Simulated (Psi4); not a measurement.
## Single-point calculation of CH5OSi

- system: CH5OSi, multiplicity 2
- method: HF/6-311+G**, UHF (Psi4 1.11)

The geometry comes from this level: PBE0-D4/def2-TZVP.

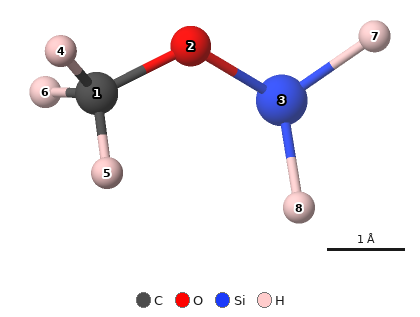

The input geometry (ball-and-stick view, seen at a tilt; atoms are numbered from 1 in the order of the input).

### Key numbers

- outcome: converged
- total energy: −404.590564 hartree
- basis functions: 104
- ⟨S²⟩: 0.753
- dipole moment: 1.43 D
- hardware: 1 thread of INTEL XEON PLATINUM @ 2.30GHz (Emerald Rapids), 24 GiB of memory available, shared host
- wall time: 1.8 s
- peak memory: 0.22 GiB

### Input (calc.inp)
```
memory 1.6 GB

molecule molecule1 {
  0 2
  C     -0.271800     1.080800     0.340700
  O     -0.195600     0.114500    -0.681700
  Si    -0.003400    -1.496100    -0.407900
  H     -0.113000     2.063100    -0.106900
  H      0.493600     0.918800     1.108600
  H     -1.256300     1.070300     0.819300
  H      0.350800    -2.094700    -1.723600
  H      1.087900    -1.713800     0.595800
  symmetry c1
}

set {
  basis 6-311+G**
  reference uhf
  scf_type df
  diis false
  scf_initial_accelerator none
  maxiter 80
}

energy_value = energy('hf')
```

Launch command:
```bash
psi4 -i calc.inp -o calc.out -n 1
```

### What the program printed
```
Psi4 1.11 release

   => Loading Basis Set <=

    Name: 6-311+G**
    Role: ORBITAL
    Keyword: BASIS

         ---------------------------------------------------------
                                   SCF
                              UHF Reference
                        1 Threads,   1525 MiB Core
         ---------------------------------------------------------

  ==> Geometry <==

    Molecular point group: c1
    Full point group: C1

    Geometry (in Angstrom), charge = 0, multiplicity = 2:

       Center              X                  Y                   Z               Mass
    ------------   -----------------  -----------------  -----------------  -----------------
         C           -0.174802333612     1.520223545033     0.628000765353    12.000000000000
         O           -0.098602333612     0.553923545033    -0.394399234647    15.994914619570
         SI           0.093597666388    -1.056676454967    -0.120599234647    27.976926534650
         H           -0.016002333612     2.502523545033     0.180400765353     1.007825032230
         H            0.590597666388     1.358223545033     1.395900765353     1.007825032230
         H           -1.159302333612     1.509723545033     1.106600765353     1.007825032230
         H            0.447797666388    -1.655276454967    -1.436299234647     1.007825032230
         H            1.184897666388    -1.274376454967     0.883100765353     1.007825032230

  Running in c1 symmetry.

  Rotational constants: A =      1.35437  B =      0.19447  C =      0.17936 [cm^-1]
  Rotational constants: A =  40603.13070  B =   5830.17474  C =   5377.09150 [MHz]
  Nuclear repulsion =  109.472985545356423

  Charge       = 0
  Multiplicity = 2
  Electrons    = 33
  Nalpha       = 17
  Nbeta        = 16

  ==> Algorithm <==

  SCF Algorithm Type is DF.
  DIIS disabled.
  MOM disabled.
  Fractional occupation disabled.
  Guess Type is SAD.
  Energy threshold   = 1.00e-06
  Density threshold  = 1.00e-06
  Integral threshold = 1.00e-12

  ==> Primary Basis <==

  Basis Set: 6-311+G**
    Blend: 6-311+G**
    Number of shells: 54
    Number of basis functions: 104
    Number of Cartesian functions: 107
    Spherical Harmonics?: true
    Max angular momentum: 2

   => Loading Basis Set <=

    Name: (6-311+G** AUX)
    Role: JKFIT
    Keyword: DF_BASIS_SCF

  ==> Integral Setup <==

  DFHelper Memory: AOs need 0.044 GiB; user supplied 1.118 GiB.
  SCF_SUBTYPE=INCORE selected. In-core MEM_DF algorithm will be used.
  Using in-core AOs.

  ==> MemDFJK: Density-Fitted J/K Matrices <==

    J tasked:                   Yes
    K tasked:                   Yes
    wK tasked:                   No
    Memory [MiB]:              1144
    Algorithm:                 Core
    Schwarz Cutoff:           1E-12
    Mask sparsity (%):       1.7012
    Fitting Condition:        1E-10

   => Auxiliary Basis Set <=

  Basis Set: (6-311+G** AUX)
    Blend: HEAVY-AUG-CC-PVTZ-JKFIT
    Number of shells: 152
    Number of basis functions: 504
    Number of Cartesian functions: 617
    Spherical Harmonics?: true
    Max angular momentum: 4

  Minimum eigenvalue in the overlap matrix is 1.7223230760E-03.
  Reciprocal condition number of the overlap matrix is 2.1122353520E-04.
    Using symmetric orthogonalization.

  ==> Pre-Iterations <==

  SCF Guess: Superposition of Atomic Densities via on-the-fly atomic UHF (no occupation information).

   -------------------------
    Irrep   Nso     Nmo
   -------------------------
     A        104     104
   -------------------------
    Total     104     104
   -------------------------

  ==> Iterations <==

                           Total Energy        Delta E     RMS |[F,P]|

   @DF-UHF iter SAD:  -403.78998624072165   -4.03790e+02   0.00000e+00
   @DF-UHF iter   1:  -404.49201428812222   -7.02028e-01   4.27352e-03
   @DF-UHF iter   2:  -404.56070514130340   -6.86909e-02   2.64515e-03
   @DF-UHF iter   3:  -404.57709852492843   -1.63934e-02   1.94584e-03
   @DF-UHF iter   4:  -404.58357336527968   -6.47484e-03   1.39018e-03
   @DF-UHF iter   5:  -404.58692847425203   -3.35511e-03   1.03192e-03
   @DF-UHF iter   6:  -404.58862487706182   -1.69640e-03   7.44168e-04
   @DF-UHF iter   7:  -404.58954098705925   -9.16110e-04   5.47901e-04
   @DF-UHF iter   8:  -404.59001890244531   -4.77915e-04   3.96744e-04
   @DF-UHF iter   9:  -404.59027547955009   -2.56577e-04   2.90738e-04
   @DF-UHF iter  10:  -404.59041052837978   -1.35049e-04   2.11048e-04
   @DF-UHF iter  11:  -404.59048266046915   -7.21321e-05   1.54275e-04
   @DF-UHF iter  12:  -404.59052078205480   -3.81216e-05   1.12153e-04
   @DF-UHF iter  13:  -404.59054108563208   -2.03036e-05   8.18747e-05
   @DF-UHF iter  14:  -404.59055183884271   -1.07532e-05   5.95722e-05
   @DF-UHF iter  15:  -404.59055755741639   -5.71857e-06   4.34574e-05
   @DF-UHF iter  16:  -404.59056058953558   -3.03212e-06   3.16358e-05
   @DF-UHF iter  17:  -404.59056220074905   -1.61121e-06   2.30686e-05
   @DF-UHF iter  18:  -404.59056305557044   -8.54821e-07   1.67983e-05
   @DF-UHF iter  19:  -404.59056350961760   -4.54047e-07   1.22462e-05
   @DF-UHF iter  20:  -404.59056375058805   -2.40970e-07   8.91919e-06
   @DF-UHF iter  21:  -404.59056387855389   -1.27966e-07   6.50132e-06
   @DF-UHF iter  22:  -404.59056394647962   -6.79257e-08   4.73557e-06
   @DF-UHF iter  23:  -404.59056398254671   -3.60671e-08   3.45151e-06
   @DF-UHF iter  24:  -404.59056400169317   -1.91465e-08   2.51427e-06
   @DF-UHF iter  25:  -404.59056401185899   -1.01658e-08   1.83241e-06
   @DF-UHF iter  26:  -404.59056401725593   -5.39694e-09   1.33489e-06
   @DF-UHF iter  27:  -404.59056402012146   -2.86553e-09   9.72837e-07
  Energy and wave function converged.

  ==> Post-Iterations <==

   @Spin Contamination Metric:   3.249015110E-03
   @S^2 Expected:                7.500000000E-01
   @S^2 Observed:                7.532490151E-01
   @S   Expected:                5.000000000E-01
   @S   Observed:                5.000000000E-01

    Orbital Energies [Eh]
    ---------------------

    Alpha Occupied:

       1A    -68.806290     2A    -20.557714     3A    -11.284578
       4A     -6.150659     5A     -4.263268     6A     -4.255046
       7A     -4.253997     8A     -1.364665     9A     -0.938042
      10A     -0.735074    11A     -0.643394    12A     -0.631528
      13A     -0.605002    14A     -0.501806    15A     -0.487786
      16A     -0.465066    17A     -0.324538

    Alpha Virtual:

      18A      0.064719    19A      0.066548    20A      0.081343
      21A      0.085275    22A      0.098480    23A      0.117493
      24A      0.119232    25A      0.154057    26A      0.169056
      27A      0.180014    28A      0.218725    29A      0.267791
      30A      0.288430    31A      0.304382    32A      0.326744
      33A      0.334964    34A      0.356390    35A      0.374075
      36A      0.378133    37A      0.393423    38A      0.429074
      39A      0.485994    40A      0.519467    41A      0.543685
      42A      0.580087    43A      0.585951    44A      0.671754
      45A      0.730976    46A      0.786174    47A      0.797987
      48A      0.824002    49A      0.862672    50A      0.897813
      51A      0.944637    52A      1.054976    53A      1.119308
      54A      1.163114    55A      1.238803    56A      1.269222
      57A      1.380018    58A      1.406202    59A      1.430052
      60A      1.460321    61A      1.503929    62A      1.560335
      63A      1.623315    64A      1.704958    65A      1.720561
      66A      1.783810    67A      1.793994    68A      1.816047
      69A      1.849452    70A      1.893883    71A      1.946429
      72A      1.959723    73A      2.030817    74A      2.223061
      75A      2.315055    76A      2.389670    77A      2.419316
      78A      2.461015    79A      2.745758    80A      2.803232
      81A      2.819138    82A      2.828664    83A      2.849435
      84A      2.924343    85A      2.958839    86A      3.133696
      87A      3.277649    88A      3.361684    89A      3.425903
      90A      3.540355    91A      3.745540    92A      4.180877
      93A      4.204810    94A      4.468048    95A      5.566981
      96A      5.618857    97A      6.083830    98A      6.156843
      99A     12.191145   100A     12.297958   101A     12.368516
     102A     25.053207   103A     51.591479   104A    143.927724

    Beta Occupied:

       1A    -68.800301     2A    -20.553286     3A    -11.284798
       4A     -6.142235     5A     -4.251772     6A     -4.250587
       7A     -4.242152     8A     -1.353537     9A     -0.935972
      10A     -0.711327    11A     -0.632262    12A     -0.626939
      13A     -0.581732    14A     -0.492872    15A     -0.463236
      16A     -0.453535

    Beta Virtual:

      17A      0.036208    18A      0.069178    19A      0.069746
      20A      0.083162    21A      0.102311    22A      0.112014
      23A      0.118595    24A      0.125653    25A      0.163055
      26A      0.189930    27A      0.201126    28A      0.230819
      29A      0.270294    30A      0.291711    31A      0.307622
      32A      0.334351    33A      0.337576    34A      0.359942
      35A      0.379124    36A      0.396777    37A      0.411615
      38A      0.439356    39A      0.496948    40A      0.534583
      41A      0.550861    42A      0.588962    43A      0.598725
      44A      0.694700    45A      0.734997    46A      0.791207
      47A      0.807879    48A      0.843732    49A      0.875350
      50A      0.920789    51A      0.976647    52A      1.063446
      53A      1.127823    54A      1.169903    55A      1.243573
      56A      1.276530    57A      1.382950    58A      1.415719
      59A      1.463381    60A      1.475547    61A      1.513061
      62A      1.563569    63A      1.634149    64A      1.705243
      65A      1.727548    66A      1.790876    67A      1.795319
      68A      1.817381    69A      1.857143    70A      1.899178
      71A      1.947112    72A      1.961584    73A      2.031694
      74A      2.230709    75A      2.315496    76A      2.394620
      77A      2.421921    78A      2.461650    79A      2.745847
      80A      2.803585    81A      2.819859    82A      2.829404
      83A      2.849868    84A      2.931621    85A      2.965631
      86A      3.134246    87A      3.287225    88A      3.365562
      89A      3.431355    90A      3.546720    91A      3.750331
      92A      4.181207    93A      4.205531    94A      4.470523
      95A      5.577778    96A      5.623513    97A      6.086303
      98A      6.168467    99A     12.208043   100A     12.300491
     101A     12.371143   102A     25.053057   103A     51.594183
     104A    143.932506

    Final Occupation by Irrep:
              A
    DOCC [    16 ]
    SOCC [     1 ]
    NA   [    17 ]
    NB   [    16 ]

  @DF-UHF Final Energy:  -404.59056402012146

   => Energetics <=

    Nuclear Repulsion Energy =            109.4729855453564227
    One-Electron Energy =                -776.0821040172331777
    Two-Electron Energy =                 262.0185544517552785
    Total Energy =                       -404.5905640201214624

  UHF NO Occupations:
  HONO-2 :   15  A 1.9997375
  HONO-1 :   16  A 1.9987756
  HONO-0 :   17  A 1.0000000
  LUNO+0 :   18  A 0.0012244
  LUNO+1 :   19  A 0.0002625
  LUNO+2 :   20  A 0.0000758
  LUNO+3 :   21  A 0.0000268

Computation Completed

Properties will be evaluated at   0.000000,   0.000000,   0.000000 [a0]

Properties computed using the SCF density matrix

 Multipole Moments:

 ------------------------------------------------------------------------------------
     Multipole            Electronic (a.u.)      Nuclear  (a.u.)        Total (a.u.)
 ------------------------------------------------------------------------------------

 L = 1.  Multiply by 2.5417464519 to convert [e a0] to [Debye]
 Dipole X            :         -1.0535762            0.9840238           -0.0695524
 Dipole Y            :         -2.1626899            2.2678168            0.1051269
 Dipole Z            :         -1.4422671            1.9920080            0.5497409
 Magnitude           :                                                    0.5640074

 ------------------------------------------------------------------------------------

	total time  =          1 seconds =       0.02 minutes

    Psi4 run time: 0:00:01.01
```
